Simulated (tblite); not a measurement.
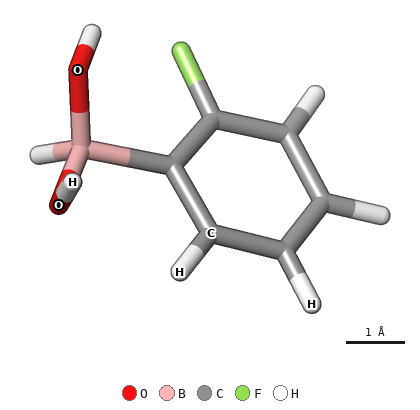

Fig. 1: The structure (stick view, seen at an oblique angle). Bond lengths as drawn: B–C 1.68 Å, B–H 1.23 Å, B–O 1.47 to 1.49 Å, C–C 1.38 to 1.39 Å, C–F 1.38 Å, C–H 1.08 Å and H–O 0.95 to 0.96 Å.

# Frequency calculation of C$_{6}$H$_{7}$BFO$_{2}$ (charge −1)

The run: frequency calculation of C$_{6}$H$_{7}$BFO$_{2}$, charge −1, SMILES O[BH-](O)c1ccccc1F. Method and program: GFN2-xTB harmonic vibrations, gas phase (tblite 0.8.0).

**Input**
```
{"job": {"kind": "ir", "xc": "GFN2-xTB", "basis": "xTB"}, "charge": -1, "multiplicity": 1}
O      2.497639    -1.464083     0.689838
B      2.077929    -0.059232     0.558923
O      2.835610     0.555075    -0.569480
C      0.431873     0.024644     0.237512
C     -0.369052    -1.113977     0.307333
C     -1.734861    -1.090824     0.086803
C     -2.368033     0.102092    -0.221580
C     -1.616819     1.261954    -0.298714
C     -0.254500     1.191195    -0.067996
F      0.423867     2.384801    -0.158689
H      2.770222    -1.726487    -0.188179
H      2.565373     1.469183    -0.627097
H      0.125498    -2.044962     0.549468
H     -2.315236    -2.004956     0.150690
H     -3.436496     0.134097    -0.400099
H     -2.074711     2.213859    -0.536325
H      2.259383     0.517312     1.625300
```

The first line tells a small driver script what to run in tblite; the rest is the geometry in Å.

Run on 1 CPU thread, shared host.

Launch command:
```bash
OMP_NUM_THREADS=1 python <driver script> task.json out
```

**The program's output**
```
mode    cm-1     km/mol
  1      46.7      1.57
  2      92.4      1.98
  3     135.8      0.49
  4     204.1      9.39
  5     231.8     40.60
  6     269.6     19.92
  7     297.8     15.38
  8     336.2    138.44
  9     382.4     17.76
 10     419.3      9.12
 11     461.6      1.88
 12     471.0      3.01
 13     511.5      9.22
 14     574.3     16.70
 15     648.4      1.41
 16     704.5     47.97
 17     766.9     73.60
 18     779.3     79.05
 19     795.0     40.45
 20     839.9    144.41
 21     869.3      0.51
 22     893.8      1.98
 23     925.9      0.55
 24     971.5     89.30
 25    1027.3     20.09
 26    1057.5    255.83
 27    1080.9     11.52
 28    1098.5    204.58
 29    1131.4    271.11
 30    1147.6      6.12
 31    1175.4     46.61
 32    1187.6    101.87
 33    1236.2      3.88
 34    1322.0     13.77
 35    1419.2     19.89
 36    1447.3     14.38
 37    1571.1     23.92
 38    1582.1      1.87
 39    2111.5    543.35
 40    3008.8     53.53
 41    3026.4    143.80
 42    3047.1    140.30
 43    3064.2     35.83
 44    3664.3      3.67
 45    3688.5      3.93
ZPE 309.378  H(298)-E 337.949  G(298)-E 218.786 kJ/mol  S 399.68 J/(mol K)
```

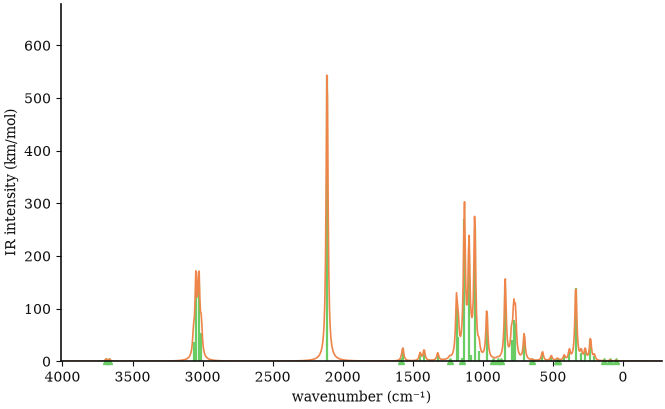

Fig. 2: Harmonic infrared spectrum, unscaled: sticks (degenerate modes added up, dark ones marked on the axis) with a Lorentzian envelope of 16 cm⁻¹ full width, scaled to the tallest stick. 45 modes from 47 to 3688 cm⁻¹, none imaginary. The strongest line is at 2112 cm⁻¹ (543 km/mol).

**Summary**

- outcome: converged
- total energy: −837.2360 eV
- zero-point energy: 73.9430 kcal/mol
- wall time: 0.64 s
- peak memory: 0.46 GiB

Hardware used: one thread of Arm Neoverse V1. The machine was shared with other jobs.
